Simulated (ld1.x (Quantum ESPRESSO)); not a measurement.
Run report: Ac, pseudopotential generation

- system: actinium (Ac, Z = 89), core [Xe] 4f14 5d10, reference valence 6s2 6p6 6d1 7s2 7p0, valence charge 11.
- method: ultrasoft potential, LDA (PZ), scalar-relativistic, made with ld1.x (Quantum ESPRESSO) 7.5

### The input
```
 &input
   title='Ac', zed=89., rel=1, dft='PZ', iswitch=3,
   config='[Rn] 5f-2 6d1 7s2 7p0',
   nld=4, rlderiv=4.70, eminld=-5.0, emaxld=5.0, deld=0.02
 /
 &inputp
   pseudotype=3, tm=.true., lloc=-1, rcloc=2.65,
   nlcc=.true., new_core_ps=.true.,
   file_pseudopw='Ac.UPF', file_wfcaegen='ae.wfc', file_wfcncgen='nc.wfc', file_beta='beta', file_chi='chi', file_wfcusgen='us.wfc'
 /
8
6S  1  0   2.00   0.00  2.00  2.35  0.0
7S  2  0   2.00   0.00  2.00  2.35  0.0
6P  2  1   6.00   0.00  3.10  3.90  0.0
7P  3  1   0.00   0.00  3.10  3.90  0.0
6D  3  2   1.00   0.00  3.65  4.35  0.0
6D  3  2   0.00   2.75  3.65  4.35  0.0
5F  4  3  -2.00   0.40  3.35  3.60  0.0
5F  4  3  -2.00   2.60  3.35  3.60  0.0
 &test
   configts(1)='6s2 6p6 6d1 7s2 7p0'
 /
```

Hardware: 1 CPU thread, shared host.

Run as:
```bash
ld1.x < Ac.in > Ac.out
```

### Output
```
     Program LD1 v.7.5
     --------------------------- All-electron run ----------------------------

     Ac
     scalar relativistic calculation

     atomic number is 89.00
     dft =PZ   lsd =0 sic =0 latt =0  beta=0.20 tr2=1.0E-14
     Exchange-correlation= PZ
                           (   1   1   0   0   0   0   0)
     mesh =1289 r(mesh) = 100.62127 a.u. xmin = -7.00 dx = 0.01250
     1 Ry =  13.60569312 eV, c = 137.03599908

     n l     nl                  e(Ry)          e(Ha)          e(eV)
     1 0     1S 1( 2.00)     -7867.5892     -3933.7946   -107044.0048
     2 0     2S 1( 2.00)     -1452.5068      -726.2534    -19762.3619
     2 1     2P 1( 6.00)     -1219.6429      -609.8214    -16594.0869
     3 0     3S 1( 2.00)      -362.1820      -181.0910     -4927.7370
     3 1     3P 1( 6.00)      -297.0093      -148.5046     -4041.0167
     4 0     4S 1( 2.00)       -89.9274       -44.9637     -1223.5252
     4 1     4P 1( 6.00)       -68.6173       -34.3086      -933.5854
     3 2     3D 1(10.00)      -237.6322      -118.8161     -3233.1507
     5 0     5S 1( 2.00)       -19.3205        -9.6602      -262.8685
     5 1     5P 1( 6.00)       -12.8697        -6.4348      -175.1008
     4 2     4D 1(10.00)       -46.2303       -23.1151      -628.9950
     6 0     6S 1( 2.00)        -3.0004        -1.5002       -40.8226
     5 2     5D 1(10.00)        -5.8927        -2.9463       -80.1742
     4 3     4F 1(14.00)       -22.1274       -11.0637      -301.0584
     6 1     6P 1( 6.00)        -1.4882        -0.7441       -20.2485
     6 2     6D 1( 1.00)        -0.1748        -0.0874        -2.3778
     7 0     7S 1( 2.00)        -0.3006        -0.1503        -4.0903
     7 1     7P 1( 0.00)        -0.0920        -0.0460        -1.2520

     final scf error:  5.7E-15 reached in  36 iterations

     Etot =  -51381.641982 Ry,  -25690.820991 Ha, -699082.852966 eV

     Ekin =   59686.520879 Ry,   29843.260440 Ha,  812076.486660 eV
     Encl = -129474.470707 Ry,  -64737.235354 Ha,-1761589.915703 eV
     Eh   =   19269.990523 Ry,    9634.995261 Ha,  262181.577533 eV
     Exc  =    -863.682677 Ry,    -431.841338 Ha,  -11751.001456 eV

     normalization and overlap integrals

     s(1S/1S) =  1.000000  <r> =   0.0143  <r2> =    0.0003  r(max) =   0.0086
     s(2S/2S) =  1.000000  <r> =   0.0602  <r2> =    0.0043  r(max) =   0.0510
     s(2P/2P) =  1.000000  <r> =   0.0556  <r2> =    0.0038  r(max) =   0.0428
     s(3S/3S) =  1.000000  <r> =   0.1553  <r2> =    0.0276  r(max) =   0.1439
     s(3P/3P) =  1.000000  <r> =   0.1588  <r2> =    0.0293  r(max) =   0.1457
     s(4S/4S) =  1.000000  <r> =   0.3378  <r2> =    0.1288  r(max) =   0.3203
     s(4P/4P) =  1.000000  <r> =   0.3628  <r2> =    0.1494  r(max) =   0.3409
     s(3D/3D) =  1.000000  <r> =   0.1443  <r2> =    0.0243  r(max) =   0.1193
     s(5S/5S) =  1.000000  <r> =   0.7135  <r2> =    0.5691  r(max) =   0.6696
     s(5P/5P) =  1.000000  <r> =   0.8046  <r2> =    0.7268  r(max) =   0.7493
     s(4D/4D) =  1.000000  <r> =   0.3775  <r2> =    0.1641  r(max) =   0.3452
     s(6S/6S) =  1.000000  <r> =   1.5965  <r2> =    2.8481  r(max) =   1.4533
     s(5D/5D) =  1.000000  <r> =   0.9611  <r2> =    1.0507  r(max) =   0.8597
     s(4F/4F) =  1.000000  <r> =   0.3788  <r2> =    0.1688  r(max) =   0.3009
     s(6P/6P) =  1.000000  <r> =   1.9754  <r2> =    4.3974  r(max) =   1.7531
     s(6D/6D) =  1.000000  <r> =   3.5370  <r2> =   14.9041  r(max) =   2.6482
     s(7S/7S) =  1.000000  <r> =   4.3023  <r2> =   20.8772  r(max) =   3.7112
     s(7P/7P) =  1.000000  <r> =   6.2057  <r2> =   43.8852  r(max) =   5.2011

     ------------------------ End of All-electron run ------------------------

     --------------------- Generating US pseudopotential ---------------------

      Generating local potential from pseudized AE potential:
      Matching radius rcloc =   2.6500

      Local pseudo, rcloc= 2.681 Estimated cut-off energy=     3.48 Ry

      Computing core charge for nlcc:

       r > 1.30 : true rho core
      Core charge pseudized with two Bessel functions
      Integrated core pseudo-charge :  24.28

      Wfc   6S  rcut= 1.986  Using Troullier-Martins method
      Wfc-us  6S rcutus= 2.366  Estimated cut-off energy=     9.75 Ry

      Wfc   7S  rcut= 1.986  Using Troullier-Martins method
      Wfc-us  7S rcutus= 2.366  Estimated cut-off energy=    19.15 Ry

      Wfc   6P  rcut= 3.115  Using Troullier-Martins method
      Wfc-us  6P rcutus= 3.902  Estimated cut-off energy=     5.89 Ry

      Wfc   7P  rcut= 3.115  Using Troullier-Martins method
      Wfc-us  7P rcutus= 3.902  Estimated cut-off energy=    11.01 Ry

      Wfc   6D  rcut= 3.620  Using Troullier-Martins method
      Wfc-us  6D rcutus= 4.312  Estimated cut-off energy=     6.26 Ry

      Wfc   6D  rcut= 3.620  Using Troullier-Martins method
      Wfc-us  6D rcutus= 4.312  Estimated cut-off energy=     9.11 Ry

      Wfc   5F  rcut= 3.358  Using Troullier-Martins method
      Wfc-us  5F rcutus= 3.620  Estimated cut-off energy=    21.02 Ry
           3        1290        1289   100.62126633126432

 %%%%%%%%%%%%%%%%%%%%%%%%%%%%%%%%%%%%%%%%%%%%%%%%%%%%%%%%%%%%%%%%%%%%%%%%%%%%%%
     Error in routine compute_chi (1):
     n is too large
 %%%%%%%%%%%%%%%%%%%%%%%%%%%%%%%%%%%%%%%%%%%%%%%%%%%%%%%%%%%%%%%%%%%%%%%%%%%%%%

     stopping ...
```

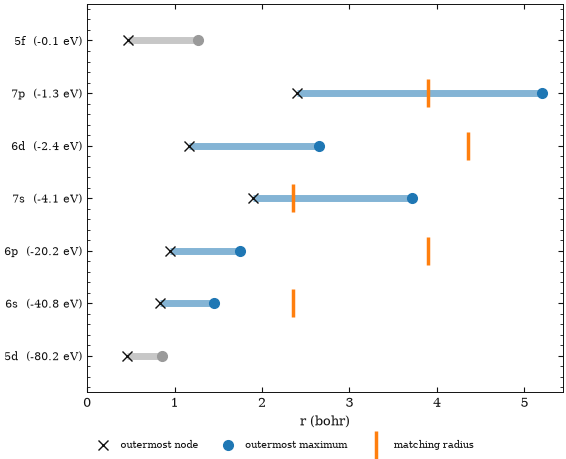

Fig. 1: Outer shells of the all-electron reference atom: each bar runs from the outermost node (or the nucleus) to the outermost maximum of u(r); the tick is the radius chosen for the pseudo-wave. Shells without a tick have no pseudo-wave of their own. Levels, nodes and maxima are from ld1.x, scalar-relativistic.

- Radii against the shells: 6s: 2.35 bohr, outside the maximum; 6p: 3.90 bohr, outside the maximum; 7s: 2.35 bohr, between node and maximum; 6d: 4.35 bohr, outside the maximum; 7p: 3.90 bohr, between node and maximum.

### What the run reported

```
quantity                value
 outcome  ended with an error
```

### What went wrong

The generator stopped with the message “compute_chi: n is too large”. In words: the routine that builds χ = (ε − T − V_loc)φ ran off the radial mesh.

Timing: the run behind this lasted 0.23 s of wall time on one thread (processor not recorded).
